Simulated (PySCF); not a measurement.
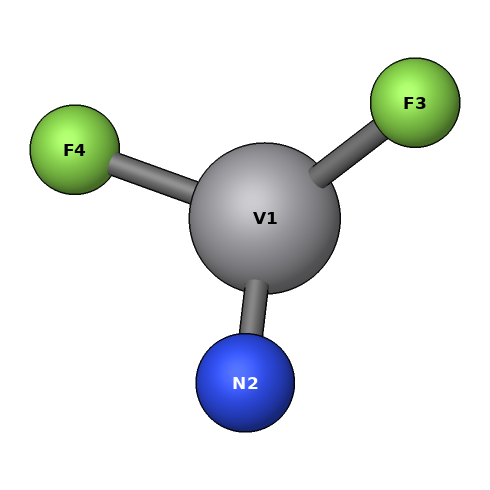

The questions are on Mulliken charges. Charge 0, singlet. Computed geometry: PBE0/def2-SVP optimisation. Properties computed with RKS-based PBE0, V def2-SVP, N def2-SVP, F def2-SVP; non-relativistic; density fitting (PySCF 2.14.0).

List the Mulliken charges.

```csv
atom,value (e)
V1,1.13
N2,−0.29
F3,−0.42
F4,−0.42
```

Mulliken values depend strongly on the basis set and can even reverse the polarity of a bond. The search tried a few shapes and spins; others may lie lower.

Timing: the PySCF run behind this (4 atoms in its input) took 53 s of wall time on 2 threads of Arm Neoverse N1. The host was shared with other jobs.
